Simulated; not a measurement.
# The atoms of 50SiO₂–25Al₂O₃–25CaO (mol %) glass

A 50SiO₂–25Al₂O₃–25CaO (mol %) glass at 2.72 g/cm³. 156 atoms were melted at 4500 K with the pair potential of Pedone and co-workers (2006) and cooled to 300 K at 20 K/ps. After that cell and atoms were relaxed with PBE. The frame is the periodic cell; solids at its faces reach over the edge.

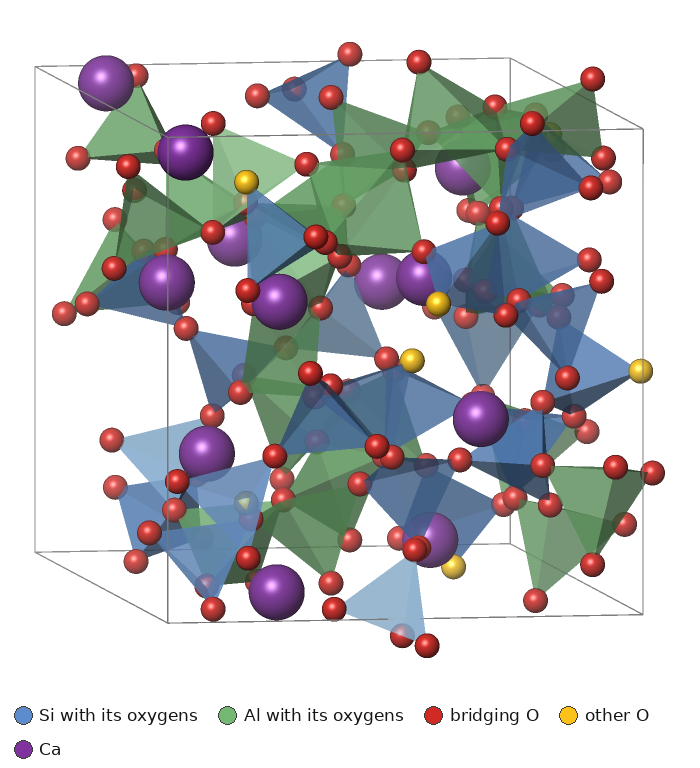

Each solid has a Si or Al atom inside and that atom's oxygens at its corners. 89 of the 96 oxygens (red) bridge: they belong to two or more such atoms. The other 7 (yellow) don't. Of the 107 pairs of neighbouring polyhedra, 103 share a corner and 4 an edge. From a yellow oxygen the nearest Ca is 2.2 Å away on average, from a red one 3.0 Å: Ca sits where the network is cut. Real glass of this kind has fewer aluminium atoms without exactly four oxygens; some of these come from the fast quench.

Values given without a source come from calculations.

Cost of the run (cell relaxation, PBE, CaAl2Si2O8, 156 atoms, k-mesh 1×1×1, cutoff 420 eV): 9.9 min of wall time on 4 threads of Arm Neoverse V2, shared host.
